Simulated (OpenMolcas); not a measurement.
Multiconfigurational calculation: Cm⁴⁺ (part 2 of 2)

Continued. System: Cm⁴⁺, among 8 point charges of −2 e at 2.76 Å, cube (Oh), whose field is part of the energies. Method: state-averaged CASSCF, active space 6 electrons in the shell 5f, basis ANO-RCC-VTZP, DKH2 scalar Hamiltonian, spin-orbit coupling by RASSI with atomic mean-field integrals (OpenMolcas).

Output (extracts), continued:
```
--- RASSI ---
SPIN-FREE ENERGIES:
  (Shifted by EMIN (a.u.) =     -31200.7860832101)

 SF State       Relative EMIN(au)   Rel lowest level(eV)    D:o, cm**(-1)      L_eff

     1             0.0000000000        0.0000000000              0.0000         3.0
     2             0.0022019515        0.0599181535            483.2725         3.0
     3             0.0022019515        0.0599181535            483.2725         3.0
     4             0.0022019515        0.0599181535            483.2725         3.0
     5             0.0031355923        0.0853238131            688.1830         3.0
     6             0.0031355923        0.0853238131            688.1830         3.0
     7             0.0031355923        0.0853238131            688.1830         3.0
     8             0.0938760538        2.5544975596          20603.4123         2.0
     9             0.0938760538        2.5544975596          20603.4123         2.0
    10             0.0945088623        2.5717171564          20742.2977         2.0
    11             0.0945088623        2.5717171564          20742.2977         2.0
    12             0.0945088623        2.5717171564          20742.2977         2.0
    13             0.1038291012        2.8253337752          22787.8537         8.0
    14             0.1038581128        2.8261232220          22794.2210         8.0
    15             0.1038581128        2.8261232220          22794.2210         8.0
    16             0.1038581128        2.8261232220          22794.2210         8.0
    17             0.1038733596        2.8265381096          22797.5673         8.0
    18             0.1038733596        2.8265381096          22797.5673         8.0
    19             0.1056567552        2.8750667750          23188.9774         8.0
    20             0.1056567552        2.8750667750          23188.9774         8.0
    21             0.1056567552        2.8750667750          23188.9774         8.0
    22             0.1059485081        2.8830057763          23253.0098         8.0
    23             0.1059485081        2.8830057763          23253.0098         8.0
    24             0.1059485081        2.8830057763          23253.0098         8.0
    25             0.1064924182        2.8978063233          23372.3842         8.0
    26             0.1064924182        2.8978063233          23372.3842         8.0
    27             0.1066106055        2.9010223647          23398.3233         8.0
    28             0.1066106055        2.9010223647          23398.3233         8.0
    29             0.1066106055        2.9010223647          23398.3233         8.0
    30             0.1100007209        2.9932721050          24142.3677         4.0
    31             0.1100007209        2.9932721050          24142.3677         4.0
    32             0.1100007209        2.9932721050          24142.3677         4.0
    33             0.1107410469        3.0134174006          24304.8504         4.1
    34             0.1107410469        3.0134174006          24304.8504         4.1
    35             0.1111202113        3.0237349893          24388.0674         4.1
    36             0.1111202113        3.0237349893          24388.0674         4.1
    37             0.1111202113        3.0237349893          24388.0674         4.1
    38             0.1117013477        3.0395485170          24515.6121         4.1
    39             0.1247532419        3.3947086503          27380.1718         5.0
    40             0.1247532419        3.3947086503          27380.1718         5.0
Eigenvalues of complex Hamiltonian:
   -----------------------------------
  (Shifted by EMIN (a.u.) =     -31200.7860832101)

 SO State       Relative EMIN(au)   Rel lowest level(eV)    D:o, cm**(-1)     J-value

     1            -0.0714298026        0.0000000000              0.0000         0.0
     2            -0.0593655908        0.3282839274           2647.7884         0.6
     3            -0.0593655908        0.3282839273           2647.7884         1.0
     4            -0.0593655909        0.3282839263           2647.7884         0.6
     5            -0.0441588470        0.7420805075           5985.2829         1.8
     6            -0.0441588470        0.7420805071           5985.2829         1.1
     7            -0.0441588470        0.7420805071           5985.2829         1.7
     8            -0.0432800077        0.7659949436           6178.1659         1.4
     9            -0.0432800076        0.7659949448           6178.1659         1.8
    10            -0.0301114870        1.1243286466           9068.3221         2.4
    11            -0.0301114870        1.1243286468           9068.3221         2.4
    12            -0.0301114870        1.1243286466           9068.3221         2.4
    13            -0.0301081627        1.1244191049           9069.0517         3.0
    14            -0.0301081627        1.1244191046           9069.0517         2.0
    15            -0.0301081627        1.1244191049           9069.0517         2.0
    16            -0.0296229075        1.1376235704           9175.5529         2.4
    17            -0.0195036367        1.4129829573          11396.4761         3.2
    18            -0.0188513058        1.4307337864          11539.6462         1.8
    19            -0.0188513058        1.4307337864          11539.6462         3.8
    20            -0.0188513058        1.4307337866          11539.6462         3.7
    21            -0.0184150846        1.4426039693          11635.3857         3.0
    22            -0.0184150846        1.4426039690          11635.3857         3.3
    23            -0.0181173264        1.4507063835          11700.7361         3.0
    24            -0.0181173264        1.4507063829          11700.7361         3.0
    25            -0.0181173264        1.4507063829          11700.7361         3.5
    26            -0.0091127935        1.6957322046          13677.0026         4.6
    27            -0.0091127935        1.6957322046          13677.0026         3.7
    28            -0.0091127935        1.6957322044          13677.0026         3.7
    29            -0.0090850297        1.6964876966          13683.0961         3.5
    30            -0.0090850297        1.6964876958          13683.0960         4.9
    31            -0.0090850297        1.6964876957          13683.0960         3.5
    32            -0.0082421035        1.7194248879          13868.0970         4.5
    33            -0.0082421035        1.7194248880          13868.0970         3.5
    34            -0.0081702966        1.7213788533          13883.8568         4.2
    35            -0.0081702966        1.7213788537          13883.8568         4.3
    36            -0.0081702966        1.7213788533          13883.8568         3.4
    37            -0.0015769003        1.9007943059          15330.9400         4.3
    38            -0.0015769003        1.9007943062          15330.9400         5.6
    39            -0.0015769002        1.9007943074          15330.9400         4.3
    40            -0.0014709052        1.9036785801          15354.2032         4.9
    41            -0.0014709052        1.9036785805          15354.2032         4.6
Weights of the five most important spin-orbit-free states for each spin-orbit state.

 SO State  Total energy (au)           Spin-free states, spin, and weights
 -------------------------------------------------------------------------------------------------------
    1        -0.071430       1 3.0  0.0906    3 3.0  0.0821    2 3.0  0.0821    4 3.0  0.0821    5 3.0  0.0789
    2        -0.059366       7 3.0  0.1412    6 3.0  0.1410    1 3.0  0.1127    4 3.0  0.1113   11 2.0  0.0999
    3        -0.059366       7 3.0  0.1415    5 3.0  0.1410    1 3.0  0.1127    3 3.0  0.1049    2 3.0  0.1036
    4        -0.059366       6 3.0  0.1415    5 3.0  0.1412    1 3.0  0.1127    3 3.0  0.1041   10 2.0  0.0997
    5        -0.044159       1 3.0  0.2319    7 3.0  0.1739    4 3.0  0.1732    3 3.0  0.1394    2 3.0  0.0803
    6        -0.044159       1 3.0  0.2319    2 3.0  0.1887    6 3.0  0.1614    3 3.0  0.1226    4 3.0  0.0816
    7        -0.044159       1 3.0  0.2319    5 3.0  0.1613    4 3.0  0.1381    3 3.0  0.1309    2 3.0  0.1239
    8        -0.043280       5 3.0  0.1853    6 3.0  0.1820    7 3.0  0.1556    4 3.0  0.1327    3 3.0  0.1107
    9        -0.043280       7 3.0  0.1930    6 3.0  0.1666    5 3.0  0.1633    2 3.0  0.1408    3 3.0  0.0944
   10        -0.030111       5 3.0  0.1561    1 3.0  0.1540    6 3.0  0.1490    4 3.0  0.1449    7 3.0  0.1418
   11        -0.030111       7 3.0  0.1636    1 3.0  0.1540    5 3.0  0.1418    6 3.0  0.1416    4 3.0  0.1260
   12        -0.030111       6 3.0  0.1564    1 3.0  0.1540    5 3.0  0.1490    7 3.0  0.1416    2 3.0  0.1382
```

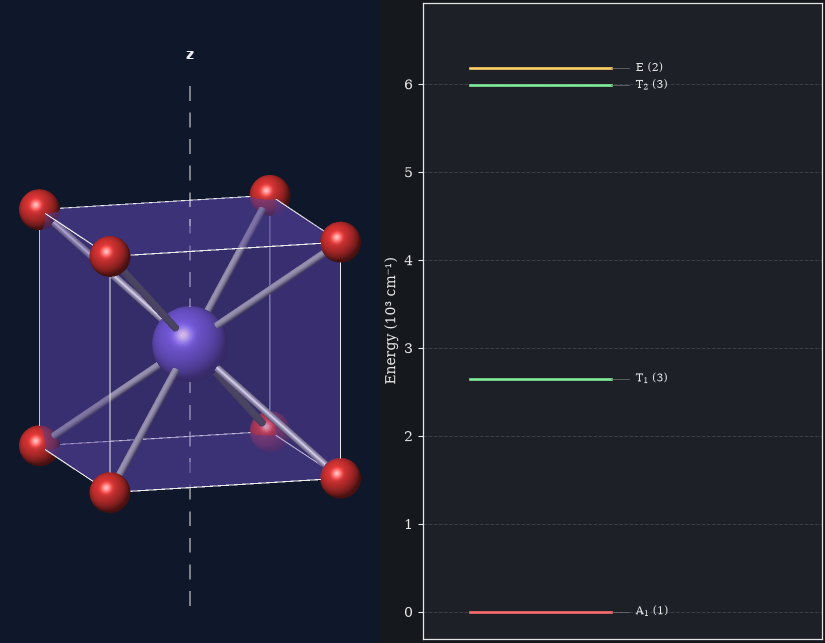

Cm⁴⁺ (5f⁶) among 8 point charges of −2 e at 2.76 Å, arranged as: cube (Oh), with its levels. Labels give the representation in O, Td, D4 or D3 as the site allows (double group for half-integer spin) where it could be assigned and, in brackets, the degeneracy; spin-free states, where drawn, share the zero of the spin-orbit levels. The ground level is A₁, non-degenerate, 57 % from states of spin multiplicity 7 (of the 140 states of multiplicity 5, 91 enter the spin-orbit step), effective J = 0.01, with |mJ| = 0 the largest share (100 %). The next level lies at 2,650 cm⁻¹ (T₁).

Summary:

- outcome: converged
- energy of the lowest spin-free term: −31200.78608 hartree
- energy of the lowest spin-orbit level: −31200.85751 hartree
- largest spread among components of a term: 0.0 cm⁻¹
- hardware: 1 CPU thread, shared host
- wall time: 80 s

Remarks:

Without dynamic correlation the splittings between terms come out too large, often by 20 to 50 %. Caveats: high states of lower spin cut, order of 5f levels may be wrong; point charges have no covalency; spin-free states above about 40,000 cm⁻¹ are left out of the spin-orbit step.
